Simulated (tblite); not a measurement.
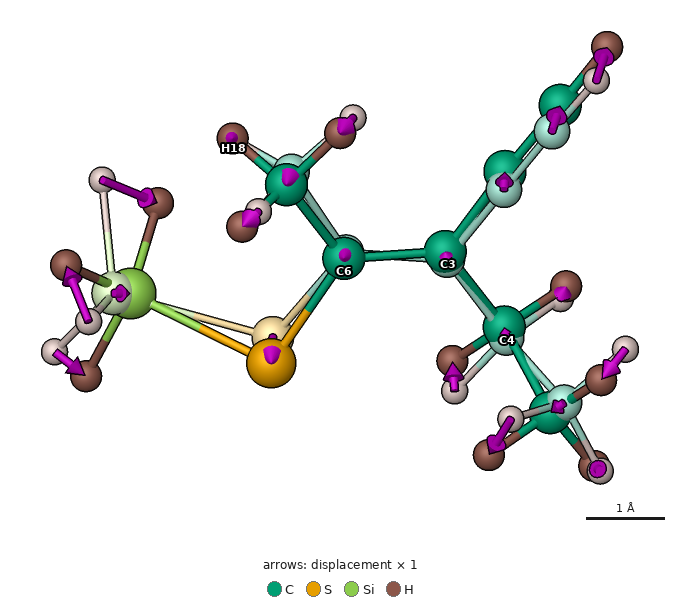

A relaxation of C₇H₁₂SSi. The starting structure is drawn faded, the final one solid; purple arrows show the displacements, at their true length. The two geometries are superimposed by the best rigid fit.

Style: ball-and-stick. Shown at a tilt.

All numbers below come from GFN2-xTB geometry optimisation, gas phase in tblite. 

Describe the change and its energy.

Answer. An H atom moves most after the best rigid fit: 1.08 Å. By element the largest moves are H 1.08 Å, S 0.85 Å, C 0.56 Å, Si 0.29 Å. Among the contacts that change: C–H 1.136 → 1.088 Å, C–C 1.452 → 1.414 Å, H–Si 1.495 → 1.458 Å, C–C 1.313 → 1.342 Å. Bond angles that change, for instance: H–C–H 115.3° → 108.6°, C–C–H 105.2° → 110.1°, S–Si–H 105.4° → 110.1°. Among other motions, groups turn about C–S by about 45°, C–C by about 30°, C–C by about 25°. After 236 geometry steps the energy has fallen by 45.1 kJ/mol. Cost: 3.9 s on 1 thread of Arm Neoverse N1 (shared host).
